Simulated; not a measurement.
```sh
dft run in.yaml --threads 2 --pin off --events-out ev --progress --plain --max-ram 4352MiB
```

```yaml
crystal:
  periodic: [false, false, false]
  atoms:
    - {symbol: O, position_ang: [-0.286813, -0.363415, 1.957125]}
    - {symbol: Ge, position_ang: [0.183969, 0.178410, 0.437340]}
    - {symbol: F, position_ang: [-1.300254, 0.799787, -2.335378]}
    - {symbol: H, position_ang: [-0.877004, 0.602491, -1.479419]}
    - {symbol: H, position_ang: [1.822428, 0.400862, 0.548690]}
basis:
  gaussian: {orbitals: "def2-TZVPPD.json"}
total_charge: -1
hamiltonian: {xc: r2scan, dispersion: d4}
```

Describe the molecule in this file.

The species is FGeH₂O⁻. Judged by distances it falls into 2 fragments: GeHO, HF. This geometry has Cs symmetry. All atoms lie on one plane. Coordination: 1 Ge bent.

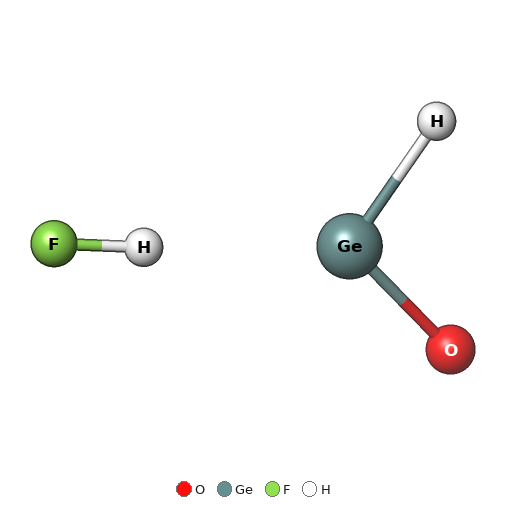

The r2SCAN-D4/def2-TZVPPD run behind this (5 atoms in its input) took 2.9 s on 2 threads of Intel Xeon Platinum 8259CL. The host was shared, and the program was a development build.
